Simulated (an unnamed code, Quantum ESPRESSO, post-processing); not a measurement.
# C chain with a N atom on top of one atom: ballistic transmission, part 4 of 4

Aim: the zero-bias transmission with pwcond for this junction: C chain with a N atom on top of one atom.

Quantum ESPRESSO 7.5; plane-wave DFT, PBE, GBRV ultrasoft pseudopotentials; cross-check by the unnamed code with PAW datasets.

So far. Step 2 (Self-consistent run): The run needed 19 iterations to bring the estimated error under 1e-07 Ry; the largest force on any atom, held or free, is 16.19 eV/Å.

## Step 5: Transmission with pwcond.x, with bdl = 4.096 Å in length

Level of this step: transmission by pwcond, lead and junction from one cell; plane-wave DFT, PBE, GBRV ultrasoft pseudopotentials (Quantum ESPRESSO).

Another try, with an input changed as a hurried user might.

Input file cond.bad.in:

```
&inputcond
  outdir = './out'
  prefixt = 'scf'
  tran_file = 'cond.bad.dat'
  bdl = 0.5461333333
  bds = 2.2186666667
  ikind = 1
  ewind = 4.0
  epsproj = 1e-05
  nz1 = 7
  energy0 = 2.0
  denergy = -0.1
/
1
  0.00000000 0.00000000 1.00000000
41
```

Started as:

```sh
$ OMP_NUM_THREADS=1 mpirun -n 2 pwcond.x -in cond.bad.in > cond.bad.out
```

Numbers of over 12 decimals in the logs are rounded to 6 here.

What it wrote:

```text
[banner, memory and clock lines left out]
Program PWCOND v.7.5 starts
[citation notice left out]

[...]
./out/scf.save/

[...]
negative rho (up, down):  1.001E-03 0.000E+00
     Reading collected, re-writing distributed wavefunctions

===== INPUT FILE containing all the regions =====

     GEOMETRY:

     lattice parameter (alat)  =      14.1729  a.u.
     the volume                =    6316.4411 (a.u.)^3
     the cross section         =     200.8724 (a.u.)^2
     l of the unit cell        =       2.2187 (alat)
     number of atoms/cell      =           14
     number of atomic types    =            2

     crystal axes: (cart. coord. in units of alat)
               a(1) = (  1.0000  0.0000  0.0000 )
               a(2) = (  0.0000  1.0000  0.0000 )
               a(3) = (  0.0000  0.0000  2.2187 )

   Cartesian axes

     site n.     atom                  positions (alat units)
          1        C      tau(  1)=(  0.5000  0.5000  2.2187  )
          2        C      tau(  2)=(  0.5000  0.5000  0.1707  )
          3        C      tau(  3)=(  0.5000  0.5000  0.3413  )
          4        C      tau(  4)=(  0.5000  0.5000  0.5120  )
          5        C      tau(  5)=(  0.5000  0.5000  0.6827  )
          6        C      tau(  6)=(  0.5000  0.5000  0.8533  )
          7        C      tau(  7)=(  0.5000  0.5000  1.0240  )
          8        N      tau(  8)=(  0.6541  0.5000  1.0240  )
          9        C      tau(  9)=(  0.5000  0.5000  1.1947  )
         10        C      tau( 10)=(  0.5000  0.5000  1.3653  )
         11        C      tau( 11)=(  0.5000  0.5000  1.5360  )
         12        C      tau( 12)=(  0.5000  0.5000  1.7067  )
         13        C      tau( 13)=(  0.5000  0.5000  1.8773  )
         14        C      tau( 14)=(  0.5000  0.5000  2.0480  )

     nr1s                      =           54
     nr2s                      =           54
     nr3s                      =          120
     nr1sx                     =           54
     nr2sx                     =           54
     nr3sx                     =          120
     nr1                       =           60
     nr2                       =           60
     nr3                       =          135
     nr1x                      =           60
     nr2x                      =           60
     nr3x                      =          135

 _______________________________
  Radii of nonlocal spheres:

     type       ibeta     ang. mom.          radius (alat units)
       C          1         0                    0.0930
       C          2         0                    0.0930
       C          3         1                    0.0930
       C          4         1                    0.0930
       N          1         0                    0.0853
       N          2         0                    0.0853
       N          3         1                    0.0853
       N          4         1                    0.0853
----- General information -----

--- T calc. with identical leads (ikind=1) ---

     nrx                       =           54
     nry                       =           54
     nz1                       =            7

     energy0               =         2.0E+00
     denergy               =        -1.0E-01
     nenergy               =         41
     ecut2d                =         3.4E+01
     ewind                 =         4.0E+00
     epsproj               =         1.0E-05

     number of k_|| points=    1
                       cryst. coord.
        k(    1) = (   0.0000000   0.0000000), wk =   1.0000000
----- Information about left/right lead -----

     nocros                   =            8
     noins                    =           16
     norb                     =           32
     norbf                    =           96
     nrz                      =           30

      iorb      type   ibeta   ang. mom.   m       position (alat)
        1        1       1        0        1   taunew(   1)=(  0.5000  0.5000  0.0000)
        2        1       2        0        1   taunew(   2)=(  0.5000  0.5000  0.0000)
[...]
32        1       4        1        3   taunew(  32)=(  0.5000  0.5000  0.5120)
    k slab    z(k)  z(k+1)     crossing(iorb=1,norb)
    1   0.0000 0.0182 0.0182   11111111000000000000000000000000
    2   0.0182 0.0364 0.0182   11111111000000000000000000000000
[...]
30   0.5279 0.5461 0.0182   00000000000000000000000011111111
----- Information about scattering region -----

     noins                    =           80
     norb                     =           96
     norbf                    =           96
     nrz                      =           90

      iorb      type   ibeta   ang. mom.   m       position (alat)
        1        1       1        0        1   taunew(   1)=(  0.5000  0.5000 -0.0341)
        2        1       2        0        1   taunew(   2)=(  0.5000  0.5000 -0.0341)
[...]
96        1       4        1        3   taunew(  96)=(  0.5000  0.5000  1.6725)
 ngper, shell number =          545          70
 ngper, n2d =          545         164
---  E-Ef =    2.0000000  k =    0.0000000   0.0000000
---  ie =          1  ik =          1
 Nchannels of the left tip =            0
 Right moving states:
   k1(2pi/a)   k2(2pi/a)   E-Ef (eV)
 Left moving states:
   k1(2pi/a)   k2(2pi/a)   E-Ef (eV)

 to transmit
          E-Ef(ev), T =    2.0000000   0.0000000
---  E-Ef =    1.9000000  k =    0.0000000   0.0000000
---  ie =          2  ik =          1
 Nchannels of the left tip =            0
 Right moving states:
   k1(2pi/a)   k2(2pi/a)   E-Ef (eV)
 Left moving states:
   k1(2pi/a)   k2(2pi/a)   E-Ef (eV)

 to transmit
          E-Ef(ev), T =    1.9000000   0.0000000
---  E-Ef =    1.8000000  k =    0.0000000   0.0000000
---  ie =          3  ik =          1
 Nchannels of the left tip =            0
 Right moving states:
   k1(2pi/a)   k2(2pi/a)   E-Ef (eV)
 Left moving states:
   k1(2pi/a)   k2(2pi/a)   E-Ef (eV)

 to transmit
          E-Ef(ev), T =    1.8000000   0.0000000
[... further energies and points left out ...]
---  E-Ef =   -1.8000000  k =    0.0000000   0.0000000
---  ie =         39  ik =          1
 Nchannels of the left tip =            2
 Right moving states:
   k1(2pi/a)   k2(2pi/a)   E-Ef (eV)
  -0.2996710  -0.0000093  -1.8000000
  -0.3004337  -0.0000089  -1.8000000
 Left moving states:
   k1(2pi/a)   k2(2pi/a)   E-Ef (eV)
   0.2996709  -0.0000093  -1.8000000
   0.3004337  -0.0000089  -1.8000000

 to transmit
 Band j to band i transmissions and reflections:
    j         i     |T_ij|^2    |R_ij|^2

    1 -->     1     0.55859     0.43867
    1 -->     2     0.00164     0.00110
   Total T_j, R_j =    0.56023  0.43977

    2 -->     1     0.00166     0.00110
    2 -->     2     0.93038     0.06686
   Total T_j, R_j =    0.93203  0.06797

E-Ef(ev), T(x2 spins) =   -1.8000000   2.9845242
---  E-Ef =   -1.9000000  k =    0.0000000   0.0000000
---  ie =         40  ik =          1
 Nchannels of the left tip =            2
 Right moving states:
   k1(2pi/a)   k2(2pi/a)   E-Ef (eV)
  -0.3094036  -0.0000093  -1.9000000
  -0.3102227  -0.0000089  -1.9000000
 Left moving states:
   k1(2pi/a)   k2(2pi/a)   E-Ef (eV)
   0.3094035  -0.0000093  -1.9000000
   0.3102227  -0.0000089  -1.9000000

 to transmit
 Band j to band i transmissions and reflections:
    j         i     |T_ij|^2    |R_ij|^2

    1 -->     1     0.53573     0.46178
    1 -->     2     0.00141     0.00108
   Total T_j, R_j =    0.53714  0.46286

    2 -->     1     0.00142     0.00108
    2 -->     2     0.93823     0.05927
   Total T_j, R_j =    0.93965  0.06035

E-Ef(ev), T(x2 spins) =   -1.9000000   2.9535686
---  E-Ef =   -2.0000000  k =    0.0000000   0.0000000
---  ie =         41  ik =          1
 Nchannels of the left tip =            2
 Right moving states:
   k1(2pi/a)   k2(2pi/a)   E-Ef (eV)
  -0.3193290  -0.0000093  -2.0000000
  -0.3202100  -0.0000089  -2.0000000
 Left moving states:
   k1(2pi/a)   k2(2pi/a)   E-Ef (eV)
   0.3193289  -0.0000093  -2.0000000
   0.3202100  -0.0000089  -2.0000000

 to transmit
 Band j to band i transmissions and reflections:
    j         i     |T_ij|^2    |R_ij|^2

    1 -->     1     0.50520     0.49258
    1 -->     2     0.00116     0.00106
   Total T_j, R_j =    0.50636  0.49364

    2 -->     1     0.00116     0.00106
    2 -->     2     0.93011     0.06767
   Total T_j, R_j =    0.93127  0.06873

E-Ef(ev), T(x2 spins) =   -2.0000000   2.8752598
   T_tot     2.00000      0.00000E+00
   T_tot     1.90000      0.00000E+00
   T_tot     1.80000      0.00000E+00
   T_tot     1.70000      0.00000E+00
   T_tot     1.60000      0.00000E+00
   T_tot     1.50000      0.00000E+00
   T_tot     1.40000      0.00000E+00
   T_tot     1.30000      0.00000E+00
   T_tot     1.20000      0.10636E+01
   T_tot     1.10000      0.19884E+01
   T_tot     1.00000      0.17629E+01
   T_tot     0.90000      0.15012E+01
   T_tot     0.80000      0.12780E+01
   T_tot     0.70000      0.11077E+01
   T_tot     0.60000      0.10117E+01
   T_tot     0.50000      0.10015E+01
   T_tot     0.40000      0.10513E+01
   T_tot     0.30000      0.11186E+01
   T_tot     0.20000      0.11834E+01
   T_tot     0.10000      0.12486E+01
   T_tot    -0.00000      0.13234E+01
   T_tot    -0.10000      0.14151E+01
   T_tot    -0.20000      0.15276E+01
   T_tot    -0.30000      0.16607E+01
   T_tot    -0.40000      0.18092E+01
   T_tot    -0.50000      0.19622E+01
   T_tot    -0.60000      0.21041E+01
   T_tot    -0.70000      0.22193E+01
   T_tot    -0.80000      0.22990E+01
   T_tot    -0.90000      0.23463E+01
   T_tot    -1.00000      0.23749E+01
   T_tot    -1.10000      0.24041E+01
   T_tot    -1.20000      0.24517E+01
   T_tot    -1.30000      0.25294E+01
   T_tot    -1.40000      0.26379E+01
   T_tot    -1.50000      0.27641E+01
   T_tot    -1.60000      0.28812E+01
   T_tot    -1.70000      0.29603E+01
   T_tot    -1.80000      0.29845E+01
   T_tot    -1.90000      0.29536E+01
   T_tot    -2.00000      0.28753E+01

[...]
```

The run finished, but its numbers are not taken as the system's. The fault: a lead boundary that cuts the period.

## Step 6: Cross-check with the unnamed code

A second code with its own PAW datasets, on the same atoms.

Level of this step: plane-wave DFT, PBE, unnamed-code PAW (unnamed code).

Input file input.yaml:

```yaml
crystal:
  lattice:
    - [7.5, 0.0, 0.0]
    - [0.0, 7.5, 0.0]
    - [0.0, 0.0, 16.64]
  atoms:
    - { symbol: C, position: [0.5, 0.5, 0.0] }
    - { symbol: C, position: [0.5, 0.5, 0.0769230769] }
    - { symbol: C, position: [0.5, 0.5, 0.1538461538] }
    - { symbol: C, position: [0.5, 0.5, 0.2307692308] }
    - { symbol: C, position: [0.5, 0.5, 0.3076923077] }
    - { symbol: C, position: [0.5, 0.5, 0.3846153846] }
    - { symbol: C, position: [0.5, 0.5, 0.4615384615] }
    - { symbol: "N", position: [0.65412, 0.5, 0.4615384615] }
    - { symbol: C, position: [0.5, 0.5, 0.5384615385] }
    - { symbol: C, position: [0.5, 0.5, 0.6153846154] }
    - { symbol: C, position: [0.5, 0.5, 0.6923076923] }
    - { symbol: C, position: [0.5, 0.5, 0.7692307692] }
    - { symbol: C, position: [0.5, 0.5, 0.8461538462] }
    - { symbol: C, position: [0.5, 0.5, 0.9230769231] }
kpoints:
  mp_grid: { grid: [1, 1, 4] }
hamiltonian:
  xc: pbe
scf:
  occupations: { method: fermi_dirac, width: 0.1 }
  convergence: { dr2_threshold: 1.0e-08 }
output:
  transmission:
    leads: [[0, 1]]
    e_range: [-2.0, 2.0]
    de: 0.05
    kmesh: [1, 1]
    reduced_basis: true
  write_potential: true
  write_density: true
  volumetric_format: npy
```

Started as:

```sh
$ dft run input.yaml --threads 2 --pin off --max-ram 4096MiB --backend cpu --events-out ev --progress --plain --runs-dir out
```

What it wrote:

```text
Engine: dft, aarch64-unknown-linux-gnu
Pseudopotentials: kind: paw
Pseudopotential: C, paw, valence charge 4, recommended cutoff 420 eV (normal), C.paw
Pseudopotential: N, paw, valence charge 5, recommended cutoff 420 eV (normal), N.paw
Functional definition: PBE
  parameter kappa = 0.804
  parameter beta = 0.066725
  exchange = pbe_x(kappa = kappa, mu = beta*pi^2/3)
  correlation = pbe_c(beta = beta)
Crystal: 14 atoms, lattice volume = 936.000 Å³
Basis set: ecut = 420 eV, 18319 PW (Γ)
Bands: 43, of which v1, the nominal top of the filled ones, is band 29 counted from 1 (28 counted from 0)
Symmetry: 4 space group operations
Space group: Pmm2 (ITA 25), of the structure as read, at distance tolerance 9.8e-5 Å
k-points: 3 of 4
Non-local potential: C, projectors of the file, l = 0: 2, l = 1: 2, l = 2: 1
Non-local potential: N, projectors of the file, l = 0: 2, l = 1: 2, l = 2: 1
PAW form: soft (Blöchl's): semilocal exchange-correlation on the pseudo side does not see the compensation charge
PAW one-centre angular grid: C, 110 points (default); XC on 64 Gauss nodes
PAW one-centre angular grid: N, 110 points (default); XC on 64 Gauss nodes
Initial density: superposition of atomic densities (neutral atoms: chi_scale 0, normalization atom), corrected by the library's trained network
Initial wavefunctions: pseudopotential atomic-orbital guess
Functional: x = pbe(κ = 0.804, μ = 0.219515), c = pbe(β = 0.066725)
SCF iter   1: F=—  HF=-3627.778089 eV  |F-HF|=—  |Δ(HF+E_count)|=         —  Δρ=9.68e-3  dr2=2.56e0  ethr=1.77e-3  ⟨swp⟩=16.7  Hψ=942  notcnv=0  defer=10
preconditioner: auto → LDOS  [insulator: Δε(μ)=0.583 eV  Ē_g=12.308 eV  σ=0.100 eV  W_gap=0.52  n_scr=68 (ndim 8)  ℏωp=9.0 eV  f_vac=0.728  D(μ)=2.81/eV (n_scr^D=2)  ε∞_Penn≈1.5  β→1.0]
SCF iter   2: F=—  HF=-3627.501842 eV  |F-HF|=—  |Δ(HF+E_count)|=   2.76e-1  Δρ=7.32e-3  dr2=6.46e-1  ethr=1.77e-3  ⟨swp⟩=3.7  Hψ=297  notcnv=0  defer=12
SCF iter   3: F=—  HF=-3627.443023 eV  |F-HF|=—  |Δ(HF+E_count)|=   5.88e-2  Δρ=1.00e-3  dr2=1.56e-2  ethr=1.13e-3  ⟨swp⟩=3.0  Hψ=183  notcnv=0  defer=12
SCF iter   4: F=—  HF=-3627.443000 eV  |F-HF|=—  |Δ(HF+E_count)|=   2.28e-5  Δρ=3.12e-4  dr2=7.28e-4  ethr=2.73e-5  ⟨swp⟩=2.0  Hψ=230  notcnv=0  defer=12
SCF iter   5: F=—  HF=-3627.443100 eV  |F-HF|=—  |Δ(HF+E_count)|=   9.95e-5  Δρ=6.64e-5  dr2=2.65e-5  ethr=1.28e-6  ⟨swp⟩=2.0  Hψ=197  notcnv=0  defer=12
SCF iter   6: F=—  HF=-3627.443139 eV  |F-HF|=—  |Δ(HF+E_count)|=   3.89e-5  Δρ=1.69e-5  dr2=2.31e-6  ethr=4.65e-8  ⟨swp⟩=2.0  Hψ=202  notcnv=0  defer=12
SCF iter   7: F=—  HF=-3627.442789 eV  |F-HF|=—  |Δ(HF+E_count)|=   3.50e-4  Δρ=4.25e-6  dr2=1.33e-7  ethr=4.06e-9  ⟨swp⟩=2.0  Hψ=201  notcnv=0  defer=12
SCF iter   8: F=-3627.442789 eV  HF=-3627.442789 eV  |F-HF|=1.28e-8  |Δ(HF+E_count)|=   2.54e-7  Δρ=8.31e-7  dr2=5.75e-9  ethr=1.75e-11  ⟨swp⟩=18.7  Hψ=693  notcnv=0
SCF 1 converged in 8 iterations: F = -3627.442789 eV  dr2 = 5.75e-9
  greatest PAW one-centre occupation: 0.857 electrons in one spin orbital (limit 2), on the N atom at site 7 (counted from 0), in its partial waves of l = 0
transmission: 21 of 126 steps passed
transmission: 42 of 126 steps passed
[...]
transmission: 126 of 126 steps passed
WARN: The output density's exchange-correlation potential varies sharply where the density is thin. Do not read a vacuum level from v_tot or v_xc, or from such a field of the output density. On a cell that repeats whose density bears no net charge and no dipole along the vacuum's axis use v_es (v_loc + v_h of the components); under efield.dipole_correction with no amplitude use v_es + v_field, which holds any externa [...]
SCF converged after 8 iterations
Free energy (F): -3627.442789 eV
Harris-Foulkes:  -3627.442789 eV  (|F-HF|=1.28e-8)
Internal energy: -3627.346943 eV  (E = F + TS)
E sigma→0 (E₀):  -3627.394866 eV
Entropy (-TS):   -0.095846 eV (-6.846 meV/atom)
Fermi energy:    -3.383608 eV
--- Per-component energies (eV) ---
  E_band       = -700.365390
  E_kinetic    = 1297.316635
  E_local      = -7086.851358  (includes V_loc(G=0)·N_el)
  E_nonlocal   = 414.723971
  E_hartree    = 2806.778463
  E_xc         = -669.676674
  E_vxc        = -828.387581  (∫ρ·V_xc dr)
  E_paw        = -1421.419714  (= ΣΔE_a)
  E_vpaw       = -110.724701  (= ΣTr[D̂ρ^β])
  E_aug_tail   = 0.000208  (compensation charges beyond the density's cutoff)
  E_ewald      = 1031.781527
  E_smearing   = -0.095846  (= −TS)
  E_closure    = 0.000000  (closes the sum)
  Σ components = -3627.442789   (vs F -3627.442789, Δ=0.00e0)
--- Band table (eV) ---
  k-point 0: bands = [... 25 lower, -5.4149, -5.3185, -4.6309, -2.9985, -2.7322, -2.3988, -1.2203, -0.6849, ... 10 higher]
  k-point 1: bands = [... 25 lower, -5.6458, -4.8488, -4.3283, -3.3619, -3.0212, -1.7544, -1.6791, -0.0963, ... 10 higher]
  k-point 2: bands = [... 25 lower, -5.9820, -4.2696, -4.0840, -3.9780, -3.0591, -1.9520, -1.1501, -0.6770, ... 10 higher]
--- Transmission ---
  basis      : 497 plane waves across, 21 finite elements along
  points     : 1, standing for a mesh of 1 x 1
  energies   : 81 from -2.000000 to 2.000000 eV about the Fermi level, 0.050000 eV apart; the leads are filled to 0.000000 eV, and channels, transmission and decay are at 0.000000 eV
  crystal 0  : C1, at the sites [0, 1], period 1.2800 Å, over 15.36 Å; its Hamiltonian steps by up to 9.4 meV
    offset         : up to 0.0000 Å between an atom of the period and one for which it stands
    channels       : 2.000000e0 a spin
    conductance    : none, the energies end too early or step too widely for 300 K: set another output.transmission.e_range or a lower de, or, where they end at an eighth of basis.ecutwfc, a higher one
  junction   : crystal 0 to crystal 0, -0.11 to 15.25 Å
    transmission   : 9.832605e-1 a spin
    error estimate : 8.707928e-6 a spin from the reduction of the transverse basis, at the most 3.642706e-5 at 2.000000 eV
    conductance    : none, the energies end too early or step too widely for 300 K: set another output.transmission.e_range or a lower de, or, where they end at an eighth of basis.ecutwfc, a higher one
```

Wall time 25 s (2 threads); peak memory 0.78 GiB; 48 s of CPU time.

Read from the output:

* free energy: -3627.4428 eV
* energy at zero smearing: -3627.3949 eV
* smearing term TS: 0.09585 eV
* Fermi energy: -3.384 eV
* symmetry operations: 4
* transmission at the Fermi level, one spin: 0.9833
* lead channels at the Fermi level, one spin: 2
* step of the lead's Hamiltonian over a period: 9.4 meV

Per spin. Table of transmission by energy, zero at the Fermi level:

| energy (eV) | transmission |
| --- | --- |
| -2.000 | 1.45 |
| -1.800 | 1.43 |
| -1.600 | 1.40 |
| -1.400 | 1.37 |
| -1.200 | 1.33 |
| -1.000 | 1.28 |
| -0.800 | 1.23 |
| -0.600 | 1.17 |
| -0.400 | 1.11 |
| -0.200 | 1.04 |
| 0.000 | 0.983 |
| 0.200 | 0.935 |
| 0.400 | 0.908 |
| 0.600 | 0.909 |
| 0.800 | 0.943 |
| 1.000 | 1.00 |
| 1.200 | 1.09 |
| 1.400 | 1.18 |
| 1.600 | 1.28 |
| 1.800 | 1.37 |
| 2.000 | 1.45 |

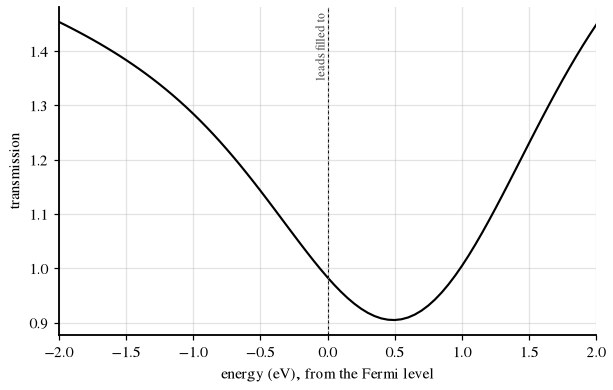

Transmission, plotted against energy.

Per spin. The open channels stays at 2 for energy from -2 to 2 eV.

## Step 7: All levels side by side

All levels:

| step | T at the Fermi level (per spin) | conductance (G0) | r.m.s. T(E) from the first | CPU time of the step (s) | peak memory (GiB) |
| --- | --- | --- | --- | --- | --- |
| unnamed code | 0.9833 | - | 0 | 48.09 | 0.779 |
| pwcond | 0.01481 | 0.01481 | 0.1598 | - | - |
| pwcond, changed setting | 0.007791 | 0.007791 | 0.1608 | - | - |

Per spin. The transmission by energy, zero at the Fermi level:

| energy (eV) | unnamed code | pwcond | pwcond, changed setting |
| --- | --- | --- | --- |
| -2.00 | 1.45 | 1.48 | 1.49 |
| -1.80 | 1.43 | 1.46 | 1.46 |
| -1.50 | 1.38 | 1.42 | 1.42 |
| -1.30 | 1.35 | 1.38 | 1.39 |
| -1.10 | 1.31 | 1.34 | 1.34 |
| -0.80 | 1.23 | 1.26 | 1.26 |
| -0.60 | 1.17 | 1.20 | 1.20 |
| -0.40 | 1.11 | 1.13 | 1.13 |
| -0.10 | 1.01 | 0.888 | 0.894 |
| 0.00 | 0.983 | 0.0148 | 0.00779 |
| 0.10 | 0.957 | 1.07 | 1.07 |
| 0.40 | 0.908 | 0.953 | 0.954 |
| 0.60 | 0.909 | 0.920 | 0.921 |
| 0.80 | 0.943 | 0.920 | 0.921 |
| 1.10 | 1.04 | 0.983 | 0.984 |
| 1.30 | 1.13 | 1.06 | 1.06 |
| 1.50 | 1.23 | 1.16 | 1.16 |
| 1.80 | 1.37 | 1.30 | 1.31 |
| 2.00 | 1.45 | 1.39 | 1.39 |

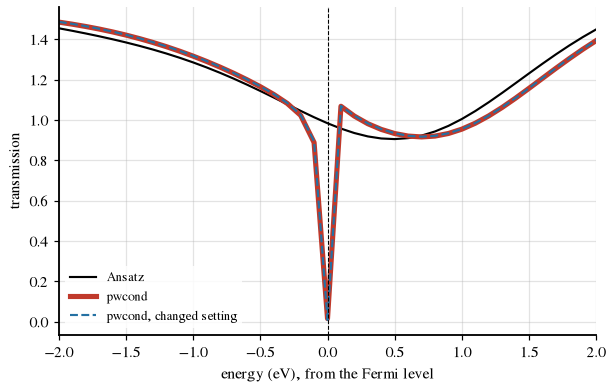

Transmission against energy.

## Step 8: Outcome

| Quantity | Value |
| --- | --- |
| conductance by pwcond, in doubt | 0.0148 G₀ |
| conductance by the unnamed code | 0.983 G₀ |

What this shows: pwcond (PBE, GBRV ultrasoft) gives 0.0148 G₀ and the unnamed code (PAW) 0.983 G₀ a cell at the Fermi level; the pwcond value is in doubt, since it shows a transmission that the second code doesn't bear out within a factor of two. No independent third code was run. The geometry is as built, not relaxed, and the leads are short. The runs have no spin polarisation although the electron count is odd.

[Logs are printed without paths, hosts, clocks, repeated set-up lines and the standing remarks that a program may print on its own settings, such as how far it seeks lower states.]

[Hosts, paths, dates, database ids (printed as entryN), source tags and the programs' standing remarks are cut or masked in the printed files.]

[Maps of the electrostatic potential energy from the unnamed code leave out the sawtooth potential of an applied field or a dipole correction, so their vacuum need not be flat; planar profiles and work functions include it.]
